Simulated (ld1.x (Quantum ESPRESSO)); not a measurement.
**A PAW potential for Mn, from input to tests**

Task: generate the file, and judge it by its errors in other configurations, its logarithmic derivatives, its ghosts and its cutoff.

Method: ld1.x (Quantum ESPRESSO) 7.5, PBE, scalar-relativistic.

## Step 1: The atom and the settings

Typed settings, in words:

- element: manganese (Mn, Z = 25)
- type: PAW
- frozen core: [Ar]
- valence charge: 7
- reference configuration: 3d5 4s1.75 4p0.25
- partial waves: 4s (bound): rcut 2.50, rcutus 2.80 bohr; 4s channel at 1.7 Ry: rcut 2.50, rcutus 2.80 bohr; 4p (bound): rcut 3.05, rcutus 3.65 bohr; 4p channel at 1.25 Ry: rcut 3.05, rcutus 3.65 bohr; 3d (bound): rcut 1.60, rcutus 1.95 bohr; 3d channel at -0.05 Ry: rcut 1.60, rcutus 1.95 bohr; 4f channel at 0.15 Ry: rcut 2.85, rcutus 3.35 bohr; 4f channel at 0.5 Ry: rcut 2.85, rcutus 3.35 bohr
- local potential: all-electron potential smoothed inside 1.75 bohr (lloc = -2)
- core correction: Bessel-smoothed model core inside 1.30 bohr
- augmentation charge: PSQ, inside the norm-conserving radii

## Step 2: Generation

Input file Mn.in:

```
 &input
   title='Mn', zed=25., rel=1, dft='PBE', iswitch=3,
   config='[Ar] 3d5 4s1.75 4p0.25 4f-2',
   nld=4, rlderiv=3.95, eminld=-3.0, emaxld=5.0, deld=0.02
 /
 &inputp
   pseudotype=3, lpaw=.true., tm=.true., lloc=-2, rcloc=1.75,
   nlcc=.true., new_core_ps=.true., rcore=1.30,
   which_augfun='PSQ', rmatch_augfun_nc=.true.,
   file_pseudopw='Mn.UPF', file_wfcaegen='ae.wfc', file_wfcncgen='nc.wfc', file_beta='beta', file_chi='chi', file_wfcusgen='us.wfc'
 /
8
4S  1  0   1.75   0.00  2.50  2.80  0.0
4S  1  0   0.00   1.70  2.50  2.80  0.0
4P  2  1   0.25   0.00  3.05  3.65  0.0
4P  2  1   0.00   1.25  3.05  3.65  0.0
3D  3  2   5.00   0.00  1.60  1.95  0.0
3D  3  2   0.00  -0.05  1.60  1.95  0.0
4F  4  3  -2.00   0.15  2.85  3.35  0.0
4F  4  3  -2.00   0.50  2.85  3.35  0.0
 &test
   configts(1)='3d5 4s1.75 4p0.25'
 /
```

The run is started by

```sh
ld1.x < Mn.in > Mn.out
```

The output, Mn.out (without the banner and most projector matrices):

```text
     Program LD1 v.7.5
     --------------------------- All-electron run ----------------------------

     Mn
     scalar relativistic calculation

     atomic number is 25.00
     dft =PBE   lsd =0 sic =0 latt =0  beta=0.20 tr2=1.0E-14
     Exchange-correlation= PBE
                           (   1   4   3   4   0   0   0)
     mesh =1187 r(mesh) = 100.09544 a.u. xmin = -7.00 dx = 0.01250
     1 Ry =  13.60569312 eV, c = 137.03599908

     n l     nl                  e(Ry)          e(Ha)          e(eV)
     1 0     1S 1( 2.00)      -472.5952      -236.2976     -6429.9852
     2 0     2S 1( 2.00)       -54.7096       -27.3548      -744.3616
     2 1     2P 1( 6.00)       -46.3485       -23.1743      -630.6035
     3 0     3S 1( 2.00)        -6.3438        -3.1719       -86.3122
     3 1     3P 1( 6.00)        -4.0444        -2.0222       -55.0273
     3 2     3D 1( 5.00)        -0.5284        -0.2642        -7.1890
     4 0     4S 1( 1.75)        -0.3953        -0.1976        -5.3781
     4 1     4P 1( 0.25)        -0.1163        -0.0581        -1.5823

     final scf error:  8.5E-15 reached in  27 iterations

     Etot =   -2316.525016 Ry,   -1158.262508 Ha,  -31517.928474 eV

     Ekin =    2342.090298 Ry,    1171.045149 Ha,   31865.761866 eV
     Encl =   -5529.128078 Ry,   -2764.564039 Ha,  -75227.619865 eV
     Eh   =     974.331787 Ry,     487.165893 Ha,   13256.459292 eV
     Exc  =    -103.819023 Ry,     -51.909512 Ha,   -1412.529767 eV

     normalization and overlap integrals

     s(1S/1S) =  1.000000  <r> =   0.0609  <r2> =    0.0050  r(max) =   0.0400
     s(2S/2S) =  1.000000  <r> =   0.2794  <r2> =    0.0922  r(max) =   0.2331
     s(2P/2P) =  1.000000  <r> =   0.2471  <r2> =    0.0751  r(max) =   0.1885
     s(3S/3S) =  1.000000  <r> =   0.8515  <r2> =    0.8371  r(max) =   0.7361
     s(3P/3P) =  1.000000  <r> =   0.9042  <r2> =    0.9647  r(max) =   0.7547
     s(3D/3D) =  1.000000  <r> =   1.2184  <r2> =    2.0065  r(max) =   0.7642
     s(4S/4S) =  1.000000  <r> =   3.0719  <r2> =   10.9697  r(max) =   2.5058
     s(4P/4P) =  1.000000  <r> =   4.4892  <r2> =   24.2361  r(max) =   3.3825

     ------------------------ End of All-electron run ------------------------

     --------------------- Generating PAW atomic setup --------------------

      Generating local potential from pseudized AE potential:
      Matching radius rcloc =   1.7500
      Enforcing V''(0)=0 (lloc=-2)

      Local pseudo, rcloc= 1.744 Estimated cut-off energy=    10.54 Ry

      Computing core charge for nlcc:

       r > 1.31 : true rho core
      Core charge pseudized with two Bessel functions
      Integrated core pseudo-charge :   9.09
      Wfc-us  4S rcutus= 2.804  Estimated cut-off energy=     5.84 Ry
      Wfc-us  4S rcutus= 2.804  Estimated cut-off energy=    11.80 Ry
      Wfc-us  4P rcutus= 3.692  Estimated cut-off energy=     5.56 Ry
      Wfc-us  4P rcutus= 3.692  Estimated cut-off energy=    11.11 Ry
      Wfc-us  3D rcutus= 1.927  Estimated cut-off energy=    31.50 Ry
      Wfc-us  3D rcutus= 1.927  Estimated cut-off energy=    41.79 Ry
      Wfc-us  4F rcutus= 3.341  Estimated cut-off energy=    12.47 Ry
      Wfc-us  4F rcutus= 3.341  Estimated cut-off energy=    12.73 Ry

     Required augmentation: PSQ   radius:    3.650000

     Q pseudized with Bessel functions
     Expected ecutrho=     190.8220 due to l1=  2   l2=  3

     Estimated PAW energy = -123.626903 Ryd

     The PAW screened D coefficients
     0.86380     0.89226     0.00000     0.00000     0.00000     0.00000
     0.00000     0.00000
     0.89226     1.02270     0.00000     0.00000     0.00000     0.00000
     0.00000     0.00000
     0.00000     0.00000     0.15505     0.23473     0.00000     0.00000
     0.00000     0.00000
     0.00000     0.00000     0.23473     0.34902     0.00000     0.00000
     0.00000     0.00000
     0.00000     0.00000     0.00000     0.00000    -1.36192    -0.73496
     0.00000     0.00000
     0.00000     0.00000     0.00000     0.00000    -0.73496    -0.40348
     0.00000     0.00000
     0.00000     0.00000     0.00000     0.00000     0.00000     0.00000
    -0.00164    -0.00230
     0.00000     0.00000     0.00000     0.00000     0.00000     0.00000
    -0.00230    -0.00266

     The PAW descreened D coefficients (US)
     0.29395     0.03127     0.00000     0.00000     0.00000     0.00000
     0.00000     0.00000
     0.03127     0.27501     0.00000     0.00000     0.00000     0.00000
     0.00000     0.00000
     0.00000     0.00000     0.04587     0.09024     0.00000     0.00000
     0.00000     0.00000
     0.00000     0.00000     0.09024    -0.09462     0.00000     0.00000
     0.00000     0.00000
     0.00000     0.00000     0.00000     0.00000     1.12492     0.74189
     0.00000     0.00000
     0.00000     0.00000     0.00000     0.00000     0.74189     0.47224
     0.00000     0.00000
     0.00000     0.00000     0.00000     0.00000     0.00000     0.00000
     0.01357     0.01461
     0.00000     0.00000     0.00000     0.00000     0.00000     0.00000
     0.01461     0.01616

     ------------------- End of pseudopotential generation -------------------

     [... the all-electron block is printed once more ...]


     Computing logarithmic derivative in   3.95466
     Computing logarithmic derivative in   3.95466
     Computing the partial wave expansion
     R is outside the sphere for l=    0 j= 0.00
     R is outside the sphere for l=    0 j= 0.00
     R is outside the sphere for l=    1 j= 0.00
     R is outside the sphere for l=    1 j= 0.00
     R is outside the sphere for l=    2 j= 0.00
     R is outside the sphere for l=    2 j= 0.00
     R is outside the sphere for l=    3 j= 0.00
     R is outside the sphere for l=    3 j= 0.00

     ---------------------- Testing the pseudopotential ----------------------

     Mn
     scalar relativistic calculation

     atomic number is 25.00   valence charge is  7.00
     dft = SLA  PW   PBX  PBC   lsd =0 sic =0 latt =0  beta=0.20 tr2=1.0E-14
     mesh =1187 r(mesh) = 100.09544 xmin = -7.00 dx = 0.01250

     n l     nl             e AE (Ry)        e PS (Ry)    De AE-PS (Ry)
     3 2     3D   1( 5.00)       -0.52838       -0.52838        0.00000
     1 0     4S   1( 1.75)       -0.39528       -0.39528        0.00000
     2 1     4P   1( 0.25)       -0.11629       -0.11629        0.00000

     eps = 2.5E-15  iter =  3

     Etot =   -2316.525016 Ry,   -1158.262508 Ha,  -31517.928474 eV
     Etotps =  -123.626907 Ry,     -61.813454 Ha,   -1682.029763 eV

     Ekin =      65.935004 Ry,      32.967502 Ha,     897.091431 eV
     Encl =    -113.452510 Ry,     -56.726255 Ha,   -1543.600039 eV
     Ehrt =      27.709618 Ry,      13.854809 Ha,     377.008559 eV
     Ecxc =    -103.819019 Ry,     -51.909510 Ha,   -1412.529715 eV
     (Ecc =     -15.617180 Ry,      -7.808590 Ha,    -212.482565 eV)

     ---------------------- End of pseudopotential test ----------------------
```

Run time: 3 s. Hardware: 1 thread, shared host. (Generation and the later configuration tests together.)

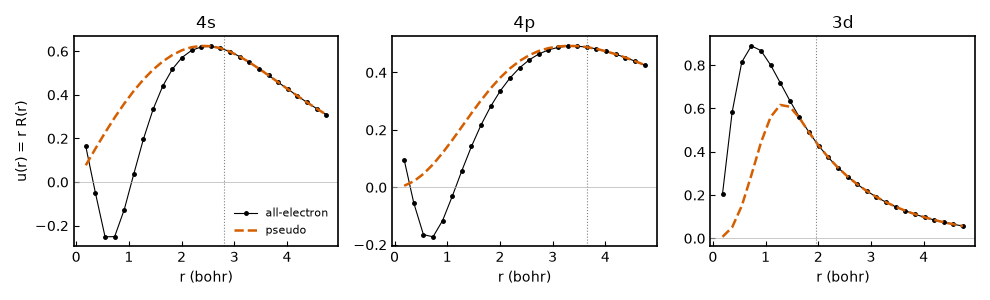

Bound waves of the atom and their pseudo partners (4s, 4p, 3d), with the matching radii dotted. The curves join 26 sampled radii, too few to resolve the innermost nodes.

## Step 3: Configuration tests

Input file Mn.test.in:

```
 &input
   title='Mn', zed=25., rel=1, dft='PBE', iswitch=2,
   config='[Ar] 3d5 4s1.75 4p0.25 4f-2'
 /
 &test
   file_pseudo='Mn.UPF', nconf=8,
   configts(1)='3d5 4s1.75 4p0.25',
   configts(2)='3d5 4s2 4p0',
   configts(3)='3d5 4s1 4p0',
   configts(4)='3d5 4s0 4p0',
   configts(5)='3d5 4s0 4p1',
   configts(6)='3d4 4s0 4p0',
   configts(7)='3d3 4s0 4p0',
   configts(8)='3d4 4s2 4p0'
 /
```

The run is started by

```sh
ld1.x < Mn.test.in > Mn.test.out
```

Mn.test.out, the pseudopotential blocks, each with the warnings that came before it:

```text
     ---------------------- Testing the pseudopotential ----------------------

     Mn
     scalar relativistic calculation

     atomic number is 25.00   valence charge is  7.00
     dft =SLA  PW   PBX  PBC   lsd =0 sic =0 latt =0  beta=0.20 tr2=1.0E-14
     mesh =1187 r(mesh) = 100.09544 xmin = -7.00 dx = 0.01250

     n l     nl             e AE (Ry)        e PS (Ry)    De AE-PS (Ry)
     3 2     3D   1( 5.00)       -0.52838       -0.52838        0.00000
     1 0     4S   1( 1.75)       -0.39528       -0.39528        0.00000
     2 1     4P   1( 0.25)       -0.11629       -0.11629        0.00000

     eps = 2.4E-15  iter =  3

     Etot =   -2316.525016 Ry,   -1158.262508 Ha,  -31517.928474 eV
     Etotps =  -123.626907 Ry,     -61.813454 Ha,   -1682.029763 eV

     Ekin =      65.935004 Ry,      32.967502 Ha,     897.091431 eV
     Encl =    -113.452510 Ry,     -56.726255 Ha,   -1543.600039 eV
     Ehrt =      27.709618 Ry,      13.854809 Ha,     377.008559 eV
     Ecxc =    -103.819019 Ry,     -51.909510 Ha,   -1412.529715 eV
     (Ecc =     -15.617180 Ry,      -7.808590 Ha,    -212.482565 eV)

     ---------------------- End of pseudopotential test ----------------------

     ---------------------- Testing the pseudopotential ----------------------

     Mn
     [...]
     n l     nl             e AE (Ry)        e PS (Ry)    De AE-PS (Ry)
     3 2     3D   1( 5.00)       -0.49765       -0.49773        0.00008
     1 0     4S   1( 2.00)       -0.37535       -0.37533       -0.00002
     2 1     4P   1( 0.00)       -0.10072       -0.10072       -0.00000

     eps = 2.6E-15  iter =  9

     Etot =   -2316.594182 Ry,   -1158.297091 Ha,  -31518.869530 eV
     Etotps =  -123.696079 Ry,     -61.848039 Ha,   -1682.970886 eV
     dEtot_ae =      -0.069166 Ry
     dEtot_ps =      -0.069171 Ry,   Delta E=       0.000005 Ry

     [...]
     ---------------------- End of pseudopotential test ----------------------

     ---------------------- Testing the pseudopotential ----------------------

     Mn
     [...]
     n l     nl             e AE (Ry)        e PS (Ry)    De AE-PS (Ry)
     3 2     3D   1( 5.00)       -1.09569       -1.09471       -0.00098
     1 0     4S   1( 1.00)       -0.87298       -0.87320        0.00022
     2 1     4P   1( 0.00)       -0.52869       -0.52884        0.00015

     eps = 8.0E-15  iter = 11

     Etot =   -2315.975618 Ry,   -1157.987809 Ha,  -31510.453542 eV
     Etotps =  -123.077382 Ry,     -61.538691 Ha,   -1674.553094 eV
     dEtot_ae =       0.549397 Ry
     dEtot_ps =       0.549525 Ry,   Delta E=      -0.000128 Ry

     [...]
     ---------------------- End of pseudopotential test ----------------------

     ---------------------- Testing the pseudopotential ----------------------

     Mn
     [...]
     n l     nl             e AE (Ry)        e PS (Ry)    De AE-PS (Ry)
     3 2     3D   1( 5.00)       -1.78734       -1.78646       -0.00088
     1 0     4S   1( 0.00)       -1.42860       -1.42959        0.00098
     2 1     4P   1( 0.00)       -1.02115       -1.02182        0.00068

     eps = 7.1E-15  iter = 10

     Etot =   -2314.829120 Ry,   -1157.414560 Ha,  -31494.854637 eV
     Etotps =  -121.930248 Ry,     -60.965124 Ha,   -1658.945536 eV
     dEtot_ae =       1.695896 Ry
     dEtot_ps =       1.696659 Ry,   Delta E=      -0.000764 Ry

     [...]
     ---------------------- End of pseudopotential test ----------------------

     ---------------------- Testing the pseudopotential ----------------------

     Mn
     [...]
     n l     nl             e AE (Ry)        e PS (Ry)    De AE-PS (Ry)
     3 2     3D   1( 5.00)       -1.19349       -1.19258       -0.00091
     1 0     4S   1( 0.00)       -0.93310       -0.93351        0.00041
     2 1     4P   1( 1.00)       -0.58061       -0.58080        0.00019

     eps = 7.7E-16  iter = 10

     Etot =   -2315.627226 Ry,   -1157.813613 Ha,  -31505.713420 eV
     Etotps =  -122.728813 Ry,     -61.364406 Ha,   -1669.810566 eV
     dEtot_ae =       0.897790 Ry
     dEtot_ps =       0.898094 Ry,   Delta E=      -0.000305 Ry

     [...]
     ---------------------- End of pseudopotential test ----------------------

     Warning: n=3, l=2 expected 0 nodes, found 1
     ---------------------- Testing the pseudopotential ----------------------

     Mn
     [...]
     n l     nl             e AE (Ry)        e PS (Ry)    De AE-PS (Ry)
     3 2     3D   1( 4.00)       -3.02839       -3.09053        0.06214  !
     1 0     4S   1( 0.00)       -2.21721       -2.22974        0.01253  !
     2 1     4P   1( 0.00)       -1.72124       -1.73740        0.01617  !

     eps = 1.8E-16  iter =  9

     Etot =   -2312.438988 Ry,   -1156.219494 Ha,  -31462.335241 eV
     Etotps =  -119.514742 Ry,     -59.757371 Ha,   -1626.080909 eV
     dEtot_ae =       4.086027 Ry
     dEtot_ps =       4.112165 Ry,   Delta E=      -0.026138 Ry

     [...]
     ---------------------- End of pseudopotential test ----------------------

     Warning: n=2, l=1 expected 0 nodes, found 1
     ---------------------- Testing the pseudopotential ----------------------

     Mn
     [...]
     n l     nl             e AE (Ry)        e PS (Ry)    De AE-PS (Ry)
     3 2     3D   1( 3.00)       -4.46327       -4.65264        0.18937  !
     1 0     4S   1( 0.00)       -3.10609       -3.17124        0.06515  !
     2 1     4P   1( 0.00)       -2.53034       -2.65052        0.12019  !

     eps = 3.9E-15  iter =  8

     Etot =   -2308.708065 Ry,   -1154.354033 Ha,  -31411.573443 eV
     Etotps =  -115.663056 Ry,     -57.831528 Ha,   -1573.676048 eV
     dEtot_ae =       7.816951 Ry
     dEtot_ps =       7.963851 Ry,   Delta E=      -0.146901 Ry

     [...]
     ---------------------- End of pseudopotential test ----------------------

     ---------------------- Testing the pseudopotential ----------------------

     Mn
     [...]
     n l     nl             e AE (Ry)        e PS (Ry)    De AE-PS (Ry)
     3 2     3D   1( 4.00)       -1.48633       -1.51712        0.03078  !
     1 0     4S   1( 2.00)       -0.99661       -0.99915        0.00254
     2 1     4P   1( 0.00)       -0.61290       -0.61441        0.00151

     eps = 6.4E-15  iter = 12

     Etot =   -2315.624946 Ry,   -1157.812473 Ha,  -31505.682401 eV
     Etotps =  -122.713944 Ry,     -61.356972 Ha,   -1669.608263 eV
     dEtot_ae =       0.900070 Ry
     dEtot_ps =       0.912963 Ry,   Delta E=      -0.012894 Ry

     [...]
     ---------------------- End of pseudopotential test ----------------------
```

The tests as a table, with energies relative to 3d5 4s1.75 4p0.25. A star marks tests that logged a warning.

```csv
valence configuration,charge,ΔE all-electron (eV),error AE − PS (meV)
3d5 4s2 4p0,0,-0.941,+0.1
3d5 4s1 4p0,+1,7.475,-1.7
3d5 4s0 4p0,+2,23.074,-10
3d5 4s0 4p1,+1,12.215,-4.1
3d4 4s0 4p0 *,+3,55.593,-356
3d3 4s0 4p0 *,+4,106.355,-1999
3d4 4s2 4p0,+1,12.246,-175
```

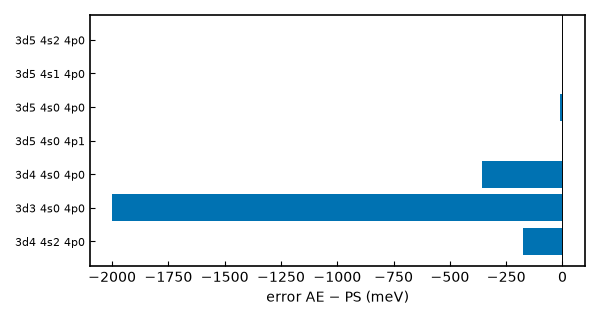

Error of the potential in each test configuration.

## Step 4: Logarithmic derivatives

Taken from the files of the generation run. The phase is arctan(r·u′/u) with u = r·R, unwrapped, with energies in Ry. A pole is an energy at which the radial function vanishes at the test radius. The pseudo phase is shifted by a multiple of π to meet the all-electron one at the reference energy. Levels narrower than the energy grid can be missing from the poles. Left out: f, where the overlap operator is not positive , so their phases aren't trusted. The last column is the largest difference on the grid between −1 and +1 Ry.

| channel | radius (bohr) | reference (Ry) | poles AE | poles PS | window around the reference with phases within 0.05 rad (Ry) | largest difference near zero (rad) |
| --- | --- | --- | --- | --- | --- | --- |
| s | 3.96 | -0.40 | -0.06, 2.98 | -0.06, 2.96, 4.52 | below 3.9 | 0.001 |
| p | 3.96 | -0.12 | 0.50, 3.62 | 0.50, 3.13 | below 1.7 | 0.001 |
| d | 3.96 | -0.53 | -0.51, 1.52, 4.72 | -0.51, 1.52, 4.83 | below 2.8 | 0.000 |

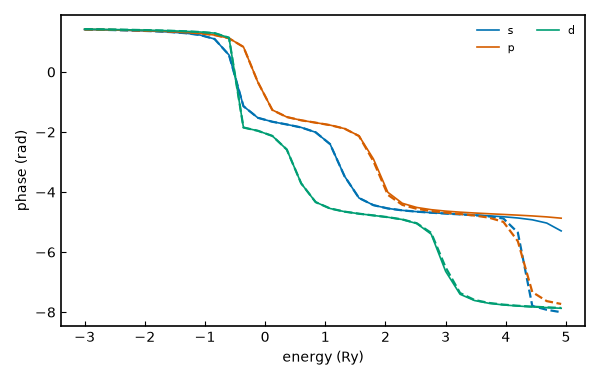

All-electron (solid) and pseudo (dashed) phases against energy.

## Step 5: Cutoff and ghost test in a Bessel basis

This step uses the generator's waves and projectors in a separate script. Basis: spherical Bessel functions vanishing at 20 bohr, q² up to the cutoff; potential fixed at the reference.

No cutoffs are read. The overlap operator is not positive in f (lowest eigenvalue -128.143), so the test is not defined there. The ghost test is not conclusive.

## Step 6: Outcome

| quantity | value |
| --- | --- |
| cutoffs | not determined |
| bound ghosts | not determined |
| largest test error (AE − PS) | -1999 meV, for 3d3 4s0 4p0 (one of 2 tests with a warning) |
| largest phase difference near zero energy, channels read | 0.001 rad |
| lowest eigenvalue of the overlap (Bessel basis) | -128.143 (f) |
| density cutoff estimated by the generator | 191 Ry |

**Reading.** The overlap operator is not positive definite in f, so a plane-wave run would break down once the basis is large enough. The worst unpolarised test, 3d3 4s0 4p0, is off by 1999 meV on 106.4 eV; by total energies transferability rates as poor. That test lies far up in energy; among those under 40 eV, nearer to bonding, the largest error is 175 meV. No cutoffs are read. Ghosts could not be judged. Near zero energy the phases of the channels with partial waves that could be evaluated agree within 0.001 rad. All of this concerns the isolated atom, not yet a solid.
